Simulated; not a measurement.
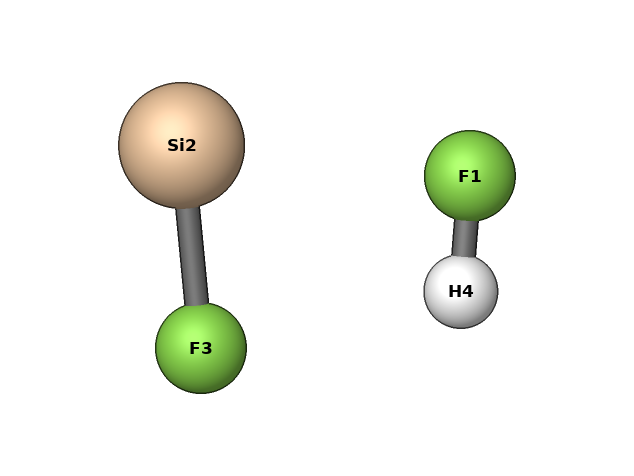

The questions are on Mulliken charges. State: neutral, doublet. The computed structure is the end point of a PBE0-D4/def2-TZVP optimisation. No frequency run is at hand to confirm it as a minimum. Method: UKS PBE0-D4/def2-TZVP.

Which atom carries the highest charge (most positive or least negative)?

H4 (0.42 e).

And the lowest?

F1 (−0.35 e).

Give the Mulliken charges atom by atom.

| atom | value (e) |
| --- | --- |
| F1 | −0.35 |
| Si2 | 0.25 |
| F3 | −0.33 |
| H4 | 0.42 |

Mulliken values depend strongly on the basis set and can even reverse the polarity of a bond.

The PBE0-D4/def2-TZVP run behind this (4 atoms in its input) needed 21 s of wall time on 2 threads of Arm Neoverse V1. The host was shared, so the time is rough. The program was a development build.
